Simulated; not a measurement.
## Nudged elastic band of SiNH6Br

The run: nudged elastic band of SiNH6Br. Method and program: RKS CAM-B3LYP-D4/def2-SVP.

It belongs to a series of runs on one base structure; here: band between the two ends. Figures and captions count atoms from 1; the log counts them from 0 in places.

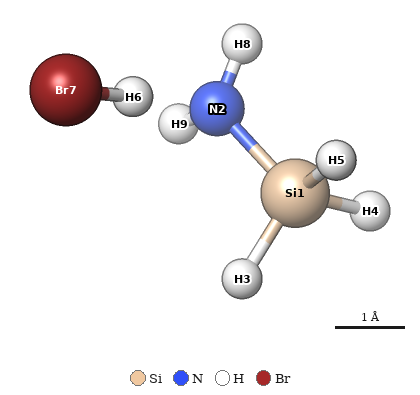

**Figure 1.** The input geometry (ball-and-stick view, seen at a tilt; atoms are numbered from 1 in the order of the input).

Input:
```yaml
crystal:
  periodic: [false, false, false]
  atoms:
    - { symbol: Si, position_ang: [-1.026165, 0.559334, 0.067683] }
    - { symbol: "N", position_ang: [0.152251, -0.708571, 0.397238] }
    - { symbol: H, position_ang: [-1.251345, 0.572722, -1.399022] }
    - { symbol: H, position_ang: [-2.332507, 0.347776, 0.755101] }
    - { symbol: H, position_ang: [-0.435068, 1.835567, 0.540908] }
    - { symbol: H, position_ang: [1.644928, -0.288806, -0.504202] }
    - { symbol: Br, position_ang: [2.839419, 0.111295, -1.267556] }
    - { symbol: H, position_ang: [0.479462, -0.78891, 1.358773] }
    - { symbol: H, position_ang: [-0.070875, -1.640408, 0.050876] }
basis:
  gaussian: { orbitals: def2-SVP }
hamiltonian:
  xc: cam_b3lyp
  dispersion: d4
neb:
  order_check: false
  images: 5
  f_tol: 0.05
  max_iterations: 60
  final_atoms:
    - { symbol: Si, position_ang: [-0.75078159, 1.0322365, -0.72242555] }
    - { symbol: "N", position_ang: [0.92263274, -1.45428539, 1.16249935] }
    - { symbol: H, position_ang: [-1.54521772, 2.06670332, -1.42683457] }
    - { symbol: H, position_ang: [-1.53147235, -0.22218346, -0.62038853] }
    - { symbol: H, position_ang: [-0.35376398, 1.52486476, 0.61683706] }
    - { symbol: H, position_ang: [1.46438218, -1.04370024, 0.40430244] }
    - { symbol: Br, position_ang: [1.08639198, 0.65297484, -1.93012081] }
    - { symbol: H, position_ang: [0.62058186, -0.69407873, 1.76835873] }
    - { symbol: H, position_ang: [0.08734687, -1.8625326, 0.74757088] }
  initial_path:
    images:
      - { positions_ang: [[-1.026165, 0.559334, 0.067683], [0.152251, -0.708571, 0.397238], [-1.251345, 0.572722, -1.399022], [-2.332507, 0.347776, 0.755101], [-0.435068, 1.835567, 0.540908], [1.644928, -0.288806, -0.504202], [2.839419, 0.111295, -1.267556], [0.479462, -0.78891, 1.358773], [-0.070875, -1.640408, 0.050876]] }
      - { positions_ang: [[-0.91233314, 0.63020409, -0.02787416], [0.19702277, -0.79450045, 0.43630978], [-1.18717083, 0.57408609, -1.46816944], [-2.19194735, 0.3640285, 0.68018718], [-0.34746191, 1.86276197, 0.5298838], [1.57211929, -0.43174307, -0.37897399], [2.48824327, 0.35446158, -1.28359759], [0.4653397, -0.85206354, 1.40961937], [-0.08371179, -1.70723617, 0.10241405]] }
      - { positions_ang: [[-0.79850128, 0.70107418, -0.12343133], [0.24179454, -0.8804299, 0.47538157], [-1.12299667, 0.57545018, -1.53731688], [-2.05138771, 0.38028099, 0.60527336], [-0.25985583, 1.88995695, 0.51885959], [1.49931059, -0.57468014, -0.25374597], [2.13706754, 0.59762815, -1.29963918], [0.4512174, -0.91521707, 1.46046574], [-0.09654859, -1.77406434, 0.1539521]] }
      - { positions_ang: [[-0.68466942, 0.77194427, -0.21898849], [0.28656631, -0.96635935, 0.51445335], [-1.0588225, 0.57681428, -1.60646432], [-1.91082806, 0.39653349, 0.53035954], [-0.17224974, 1.91715192, 0.50783539], [1.42650188, -0.71761721, -0.12851796], [1.78589181, 0.84079473, -1.31568077], [0.43709511, -0.97837061, 1.51131211], [-0.10938538, -1.84089251, 0.20549015]] }
      - { positions_ang: [[-0.70670681, 0.85870835, -0.38680084], [0.49858846, -1.12900136, 0.73046869], [-1.22095424, 1.07344396, -1.54658774], [-1.78437616, 0.1902945, 0.14677685], [-0.23275449, 1.78638953, 0.54416928], [1.43912865, -0.82631156, 0.04908884], [1.5527252, 0.7781881, -1.52049412], [0.49825736, -0.88360665, 1.59699432], [-0.04380796, -1.84810588, 0.38618373]] }
      - { positions_ang: [[-0.7287442, 0.94547242, -0.5546132], [0.7106106, -1.29164338, 0.94648402], [-1.38308598, 1.57007364, -1.48671115], [-1.65792425, -0.01594448, -0.23680584], [-0.29325924, 1.65562715, 0.58050317], [1.45175541, -0.9350059, 0.22669564], [1.31955859, 0.71558147, -1.72530746], [0.55941961, -0.78884269, 1.68267652], [0.02176945, -1.85531924, 0.5668773]] }
      - { positions_ang: [[-0.75078159, 1.0322365, -0.72242555], [0.92263274, -1.45428539, 1.16249935], [-1.54521772, 2.06670332, -1.42683457], [-1.53147235, -0.22218346, -0.62038853], [-0.35376398, 1.52486476, 0.61683706], [1.46438218, -1.04370024, 0.40430244], [1.08639198, 0.65297484, -1.93012081], [0.62058186, -0.69407873, 1.76835873], [0.08734687, -1.8625326, 0.74757088]] }
```

Hardware: 2 threads of Intel Xeon (Granite Rapids), 16 GiB of memory available, shared host.

Command:
```bash
dft run input.yaml --threads 2 --pin off --max-ram 3072MiB --backend cpu --events-out ev --progress --plain --runs-dir out
```

Log:
```
Engine: dft, x86_64-unknown-linux-gnu
Functional definition: CAM-B3LYP
  parameter alpha = 0.19
  parameter beta = 0.46
  parameter omega = 0.33/bohr
  parameter ac = 0.81
  exchange = (1 - alpha - beta)*b88_x + beta*b88_x_sr(omega) + alpha*exact_x + beta*exact_x_lr(omega)
  correlation = (1 - ac)*vwn5_c + ac*lyp_c
991 factors; integrals over basis functions are off by at most 4.5e-4 eV
332 factors; integrals over basis functions are off by at most 7.6e-7 eV
mean field evaluation 1: about -79499.7321 eV, gradient 4.1e1 eV
mean field evaluation 2: about -79498.5027 eV, gradient 4.7e1 eV
mean field evaluation 4: about -79503.0079 eV, gradient 1.2e0 eV
mean field evaluation 8: about -79503.0152 eV, gradient 8.9e-3 eV
mean field -79503.01524239 eV, -2921.6819210786 hartree, gradient 6.2e-5 eV, S^2 0.000000; 0 other end points of the search recorded, 0 dependent functions left out
the calculation of the forces begins
reference -79503.01537465 eV, -2921.6819259389 hartree; 31, 31 occupied and 63, 63 virtual orbitals, 991 factors
991 factors; integrals over basis functions are off by at most 1.0e-3 eV
332 factors; integrals over basis functions are off by at most 6.3e-7 eV
mean field evaluation 16: about -79498.5364 eV, gradient 4.7e1 eV
mean field -79503.12554225 eV, -2921.6859745236 hartree, gradient 6.5e-5 eV, S^2 0.000000; 0 other end points of the search recorded, 0 dependent functions left out
[... from here on the field's lines of each further geometry are left out, up to the last ...]
NEB iter   1: max|band force component| = 9.592e0 eV/Å  barrier→ = 2.6294 eV  barrier← = 2.7409 eV  Δτ_max = 0.2000 Å  (166 SCF iters)
NEB iter   2: max|band force component| = 2.141e0 eV/Å  barrier→ = 0.7296 eV  barrier← = 0.8410 eV  Δτ_max = 0.2000 Å  (141 SCF iters)
NEB iter   3: max|band force component| = 8.588e0 eV/Å  barrier→ = 1.0080 eV  barrier← = 1.1195 eV  Δτ_max = 0.0999 Å  (139 SCF iters)
NEB iter   4: max|band force component| = 1.624e0 eV/Å  barrier→ = 0.4546 eV  barrier← = 0.5661 eV  Δτ_max = 0.2000 Å  (129 SCF iters)
NEB iter   5: max|band force component| = 2.263e0 eV/Å  barrier→ = 0.4641 eV  barrier← = 0.5756 eV  Δτ_max = 0.1011 Å  (139 SCF iters)
NEB iter   6: max|band force component| = 8.938e-1 eV/Å  barrier→ = 0.3418 eV  barrier← = 0.4533 eV  Δτ_max = 0.1026 Å  (135 SCF iters)
NEB iter   7: max|band force component| = 6.156e-1 eV/Å  barrier→ = 0.3278 eV  barrier← = 0.4393 eV  Δτ_max = 0.1271 Å  (124 SCF iters)
NEB iter   8: max|band force component| = 6.685e-1 eV/Å  barrier→ = 0.3280 eV  barrier← = 0.4395 eV  Δτ_max = 0.0644 Å  (127 SCF iters)
NEB iter   9: max|band force component| = 1.627e-1 eV/Å  barrier→ = 0.3165 eV  barrier← = 0.4280 eV  CI = image 3  Δτ_max = 0.0970 Å  (124 SCF iters)
NEB iter  10: max|band force component| = 2.070e-1 eV/Å  barrier→ = 0.3316 eV  barrier← = 0.4430 eV  CI = image 3  Δτ_max = 0.0480 Å  (127 SCF iters)
NEB iter  11: max|band force component| = 1.774e-1 eV/Å  barrier→ = 0.3286 eV  barrier← = 0.4401 eV  CI = image 3  Δτ_max = 0.0477 Å  (126 SCF iters)
NEB iter  12: max|band force component| = 1.227e-1 eV/Å  barrier→ = 0.3252 eV  barrier← = 0.4367 eV  CI = image 3  Δτ_max = 0.0476 Å  (125 SCF iters)
NEB iter  13: max|band force component| = 1.105e-1 eV/Å  barrier→ = 0.3224 eV  barrier← = 0.4339 eV  CI = image 3  Δτ_max = 0.0478 Å  (124 SCF iters)
NEB iter  14: max|band force component| = 1.292e-1 eV/Å  barrier→ = 0.3194 eV  barrier← = 0.4309 eV  CI = image 3  Δτ_max = 0.0239 Å  (123 SCF iters)
NEB iter  15: max|band force component| = 1.296e-1 eV/Å  barrier→ = 0.3181 eV  barrier← = 0.4295 eV  CI = image 3  Δτ_max = 0.0119 Å  (131 SCF iters)
NEB iter  16: max|band force component| = 6.258e-2 eV/Å  barrier→ = 0.3174 eV  barrier← = 0.4289 eV  CI = image 3  Δτ_max = 0.0239 Å  (124 SCF iters)
NEB iter  17: max|band force component| = 5.073e-2 eV/Å  barrier→ = 0.3163 eV  barrier← = 0.4278 eV  CI = image 3  Δτ_max = 0.0239 Å  (132 SCF iters)
NEB iter  18: max|band force component| = 4.535e-2 eV/Å  barrier→ = 0.3153 eV  barrier← = 0.4267 eV  CI = image 3  Δτ_max = 0.0239 Å  (124 SCF iters)
NEB iter  19: max|band force component| = 5.813e-2 eV/Å  barrier→ = 0.3144 eV  barrier← = 0.4259 eV  CI = image 3  Δτ_max = 0.0479 Å  (25 SCF iters)
NEB iter  20: max|band force component| = 4.460e-2 eV/Å  barrier→ = 0.3133 eV  barrier← = 0.4248 eV  CI = image 3  Δτ_max = 0.0476 Å  (129 SCF iters)
NEB iter  21: max|band force component| = 1.161e-1 eV/Å  barrier→ = 0.3129 eV  barrier← = 0.4244 eV  CI = image 3  Δτ_max = 0.0478 Å  (25 SCF iters)
NEB iter  22: max|band force component| = 8.706e-2 eV/Å  barrier→ = 0.3123 eV  barrier← = 0.4238 eV  CI = image 3  Δτ_max = 0.0476 Å  (132 SCF iters)
NEB iter  23: max|band force component| = 1.131e-1 eV/Å  barrier→ = 0.3125 eV  barrier← = 0.4240 eV  CI = image 3  Δτ_max = 0.0238 Å  (139 SCF iters)
NEB iter  24: max|band force component| = 4.541e-2 eV/Å  barrier→ = 0.3124 eV  barrier← = 0.4239 eV  CI = image 3  Δτ_max = 0.0147 Å  (137 SCF iters)
NEB iter  25: max|band force component| = 6.930e-2 eV/Å  barrier→ = 0.3123 eV  barrier← = 0.4238 eV  CI = image 3  Δτ_max = 0.0276 Å  (26 SCF iters)
the calculation of the forces begins
reference -79503.12046338 eV, -2921.6857878786 hartree; 31, 31 occupied and 63, 63 virtual orbitals, 989 factors
991 factors; integrals over basis functions are off by at most 1.1e-3 eV
332 factors; integrals over basis functions are off by at most 6.8e-7 eV
mean field evaluation 800: about -79502.6836 eV, gradient 2.0e-4 eV
mean field -79502.68357739 eV, -2921.6697326146 hartree, gradient 7.0e-5 eV, S^2 0.000000; 1 other end points of the search recorded, 0 dependent functions left out
the calculation of the forces begins
reference -79502.68370011 eV, -2921.6697371245 hartree; 31, 31 occupied and 63, 63 virtual orbitals, 991 factors
NEB iter  26: max|band force component| = 3.680e-2 eV/Å  barrier→ = 0.3123 eV  barrier← = 0.4238 eV  CI = image 3  Δτ_max = 0.0000 Å  (253 SCF iters)
```

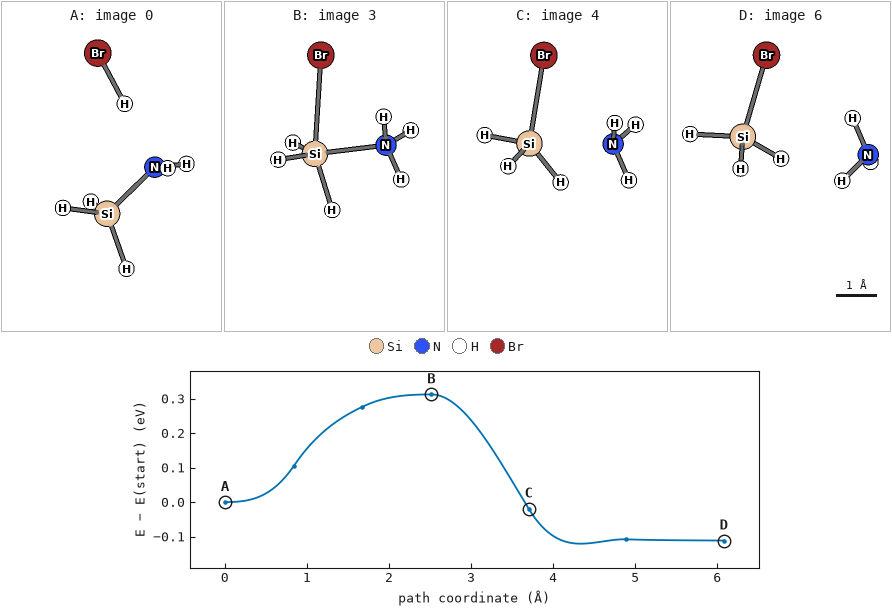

**Figure 2.** Images of the last band (counted from 0; ball-and-stick, seen at a tilt) above the energy along the path; the line is a cubic interpolation that uses the forces. The highest image is number 3, 0.312 eV above the start and 0.424 eV above the end (the climbing image); the end lies 0.111 eV below the start. The path is 6.08 Å long. The band converged in 26 iterations.

```
Total energy: -79502.83475415 eV, -2921.6752882582 hartree
Atom 0 at    -0.545027     0.709404    -0.267097 Å, force    -0.009254    -0.003453     0.007114 eV/Å
Atom 1 at     0.375300    -0.871254     0.533928 Å, force    -0.001285     0.002615    -0.002929 eV/Å
Atom 2 at    -1.260970     0.923429    -1.551377 Å, force     0.001559     0.002538     0.000377 eV/Å
Atom 3 at    -1.733846     0.258870     0.571489 Å, force    -0.000156     0.002445    -0.003718 eV/Å
Atom 4 at    -0.056209     1.891184     0.477751 Å, force     0.001550    -0.002550    -0.000050 eV/Å
Atom 5 at     1.378917    -0.660535     0.577737 Å, force    -0.001766    -0.000724    -0.001806 eV/Å
Atom 6 at     1.554098     0.551585    -1.682669 Å, force     0.003214    -0.001328    -0.002492 eV/Å
Atom 7 at    -0.005881    -1.136758     1.447024 Å, force     0.001130     0.001461     0.003258 eV/Å
Atom 8 at     0.293717    -1.665926    -0.106988 Å, force     0.005007    -0.001004     0.000247 eV/Å
Dipole moment:    -0.219840    -0.814310     0.915407 e Å
this run last wrote the band of iteration 26 to [file]; this run last wrote the band within `neb.f_tol` of iteration 24 to [file]
```

The last band as extended XYZ (Å, eV, eV/Å):
```
9
Properties=species:S:1:pos:R:3:forces:R:3 image=0 energy=-79503.14691
Si   -1.0262    0.5593    0.0677    0.0002   0.0087  -0.0057
N     0.1523   -0.7086    0.3972   -0.0040  -0.0068   0.0062
H    -1.2513    0.5727   -1.3990    0.0008  -0.0004   0.0059
H    -2.3325    0.3478    0.7551   -0.0004  -0.0001   0.0002
H    -0.4351    1.8356    0.5409   -0.0023  -0.0052  -0.0016
H     1.6449   -0.2888   -0.5042   -0.0018  -0.0003   0.0008
Br    2.8394    0.1113   -1.2676    0.0007  -0.0007   0.0002
H     0.4795   -0.7889    1.3588    0.0028   0.0014  -0.0044
H    -0.0709   -1.6404    0.0509    0.0040   0.0033  -0.0016
9
Properties=species:S:1:pos:R:3:forces:R:3 image=1 energy=-79503.04257
Si   -0.8713    0.5622    0.0090   -0.0829  -0.0440   0.0747
N     0.1894   -0.7910    0.4764   -0.0520   0.0109  -0.0091
H    -1.0819    0.4864   -1.4555    0.0134  -0.0309   0.0500
H    -2.1724    0.4406    0.7136   -0.1181   0.0440   0.0220
H    -0.2000    1.8202    0.4152   -0.0360  -0.0376   0.0140
H     1.4954   -0.2799   -0.2828    0.0779   0.1023  -0.2167
Br    2.3377    0.4073   -1.3530    0.2122  -0.0607   0.0458
H     0.2850   -0.9694    1.4756    0.0436   0.0233  -0.0036
H     0.0182   -1.6763    0.0012   -0.0581  -0.0072   0.0228
9
Properties=species:S:1:pos:R:3:forces:R:3 image=2 energy=-79502.87044
Si   -0.7047    0.6586   -0.1293   -0.0091  -0.0297   0.0264
N     0.3047   -0.8201    0.4748    0.0095   0.0321  -0.0335
H    -1.1082    0.5852   -1.5413    0.0296  -0.0529   0.0050
H    -1.9293    0.3469    0.6770   -0.0416   0.0218   0.0332
H    -0.1136    1.8848    0.4275    0.0032  -0.0015  -0.0036
H     1.2917   -0.5225    0.1829   -0.0516  -0.0042  -0.0586
Br    1.9555    0.5728   -1.4811    0.0601   0.0172   0.0322
H     0.1838   -1.0432    1.4679    0.0353   0.0127   0.0054
H     0.1201   -1.6624   -0.0785   -0.0354   0.0046  -0.0066
9
Properties=species:S:1:pos:R:3:forces:R:3 image=3 energy=-79502.83463
Si   -0.5450    0.7094   -0.2671   -0.0093  -0.0035   0.0071
N     0.3753   -0.8713    0.5339   -0.0013   0.0026  -0.0029
H    -1.2610    0.9234   -1.5514    0.0016   0.0025   0.0004
H    -1.7338    0.2589    0.5715   -0.0002   0.0024  -0.0037
H    -0.0562    1.8912    0.4778    0.0015  -0.0026  -0.0001
H     1.3789   -0.6605    0.5777   -0.0018  -0.0007  -0.0018
Br    1.5541    0.5516   -1.6827    0.0032  -0.0013  -0.0025
H    -0.0059   -1.1368    1.4470    0.0011   0.0015   0.0033
H     0.2937   -1.6659   -0.1070    0.0050  -0.0010   0.0002
9
Properties=species:S:1:pos:R:3:forces:R:3 image=4 energy=-79503.16575
Si   -0.5909    0.8277   -0.4601    0.0022   0.0339  -0.0741
N     0.5246   -0.9015    0.7053    0.0437  -0.0217   0.0602
H    -1.3623    1.6101   -1.4700   -0.0237   0.2665   0.0215
H    -1.6719   -0.0467    0.0787    0.0112  -0.1301  -0.1980
H    -0.0818    1.7732    0.5632   -0.0145  -0.0423   0.0349
H     1.5276   -0.7459    0.7962    0.0503  -0.0215   0.0937
Br    1.1255    0.3240   -1.9104   -0.1496  -0.0783  -0.0848
H     0.1240   -1.1377    1.6131    0.0470   0.0049   0.0699
H     0.4053   -1.7032    0.0839    0.0335  -0.0114   0.0767
9
Properties=species:S:1:pos:R:3:forces:R:3 image=5 energy=-79503.25483
Si   -0.7349    1.0420   -0.6939   -0.0105   0.0064   0.0046
N     0.9032   -1.4458    1.1504    0.0106  -0.0010   0.0050
H    -1.5255    2.0782   -1.4007    0.0021   0.0055   0.0016
H    -1.6055   -0.1031   -0.3406   -0.0031  -0.0026  -0.0078
H    -0.1054    1.6204    0.5163    0.0016  -0.0024  -0.0023
H     1.5507   -0.7081    0.8803    0.0012  -0.0018   0.0024
Br    0.8648    0.3468   -2.0831    0.0018  -0.0016  -0.0073
H     0.1492   -1.0150    1.6811   -0.0021  -0.0018  -0.0030
H     0.5036   -1.8155    0.2901   -0.0016  -0.0005   0.0066
9
Properties=species:S:1:pos:R:3:forces:R:3 image=6 energy=-79503.25840
Si   -0.7508    1.0322   -0.7224   -0.0021   0.0036  -0.0011
N     0.9226   -1.4543    1.1625   -0.0039  -0.0040   0.0000
H    -1.5452    2.0667   -1.4268   -0.0024   0.0045  -0.0048
H    -1.5315   -0.2222   -0.6204   -0.0012  -0.0046   0.0002
H    -0.3538    1.5249    0.6168    0.0021  -0.0027   0.0043
H     1.4644   -1.0437    0.4043    0.0022  -0.0015   0.0034
Br    1.0864    0.6530   -1.9301    0.0010   0.0019  -0.0027
H     0.6206   -0.6941    1.7684    0.0034   0.0032  -0.0005
H     0.0873   -1.8625    0.7476    0.0008  -0.0005   0.0011
```

Summary:

| quantity | value |
| --- | --- |
| outcome | converged |
| highest image above the start | 0.312 eV |
| highest image above the end | 0.424 eV |
| wall time | 2.8 min (CPU time 5.2 min) |
| peak memory | 0.26 GiB |

Notes:

Whether the highest image is a saddle point, and of what order, was not checked.
